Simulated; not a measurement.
## LiF: single-point calculation

The run: single-point calculation of LiF (F-43m, 2 atoms in the cell). Method and program: DFT, b3pw, plane waves, PAW.

The structure was built on a prototype by a generator. The geometry comes from this level: r2SCAN.

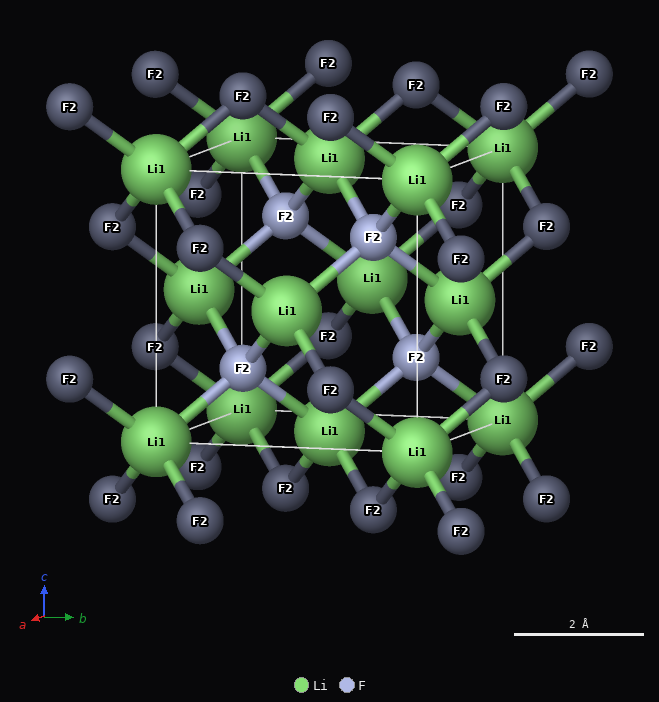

Figure 1. The input geometry (ball-and-stick view of the cell 4 times as large as that of the calculation, set on its symmetry axes, seen slightly off an axis; neighbours outside the cell are drawn fainter; atoms are numbered from 1 in the order of the input). Near neighbours in the crystal (not all of them lie inside the picture): Li has 4 F at 1.86 Å; F has 4 Li at 1.86 Å.

## Input file
```yaml
crystal:
  lattice:
    - [0.0, 2.1446105498, 2.1446105498]
    - [2.1446105498, 0.0, 2.1446105498]
    - [2.1446105498, 2.1446105498, 0.0]
  atoms:
    - { symbol: Li, position: [0.0, 0.0, 0.0] }
    - { symbol: F, position: [0.25, 0.25, 0.25] }
kpoints:
  mp_grid: { grid: [8, 8, 8] }
hamiltonian:
  xc: b3pw
scf:
  occupations: { method: fixed }
  n_extra_bands: 4
output:
  forces: true
  stress: true
  eigenvalues: true
```

Launched with:
```bash
dft run input.yaml --threads 4 --pin off --max-ram 3686MiB --backend cpu --events-out ev --progress --plain --runs-dir out
```

## Log
```
Error: YAML parse error: error: line 12 column 7: hamiltonian.xc: unknown variant `b3pw`, expected one of `lda`, `lda-pw`, `pw92`, `pbe`, `pbesol`, `rpbe`, `revpbe`, `blyp`, `pbe0`, `revpbe0`, `b3lyp`, `b3lyp5`, `hse06`, `wpbeh`, `hiss`, `lc_wpbe`, `cam_b3lyp`, `hf`, `r2scan`, `r2scanh`, `r2scan0`, `r2scan50`
  --> <input>:12:7
   |
10 |   mp_grid: { grid: [8, 8, 8] }
11 | hamiltonian:
12 |   xc: b3pw
   |       ^ hamiltonian.xc: unknown variant `b3pw`, expected one of `lda`, `lda-pw`, `pw92`, `pbe`, `pbesol`, `rpbe`, `revpbe`, `blyp`, `pbe0`, `revpbe0`, `b3lyp`, `b3lyp5`, `hse06`, `wpbeh`, `hiss`, `lc_wpbe`, `cam_b3lyp`, `hf`, `r2scan`, `r2scanh`, `r2scan0`, `r2scan50`
13 | scf:
14 |   occupations: { method: fixed }
   |
```

## Outcome

- outcome: refused by the program
- space group (tolerance 0.01 Å): F-43m (216)
- hardware: 4 CPU threads, shared host

## Diagnosis

Some settings of this run were drawn to be unusual or wrong. The program refused the input: “YAML parse error: error: line 12 column 7: hamiltonian.xc: unknown variant `b3pw`, expected one of `lda`, `lda-pw`, `pw92`, `pbe`, `pbesol`, `rpbe`, `revpbe`, `blyp`, `pbe0`, `revpbe0`, `b3lyp`, `b3lyp5`, `hse06`, `wpbeh`, `hiss`, `lc_wpbe`, `cam_b3lyp`, `hf`, `r2scan`, `r2scanh`, `r2scan0`, `r2scan50` --> …”

The run behind this (2 atoms in its input) lasted 0.01 s of wall time on 4 threads (processor not recorded). The program was a development build.
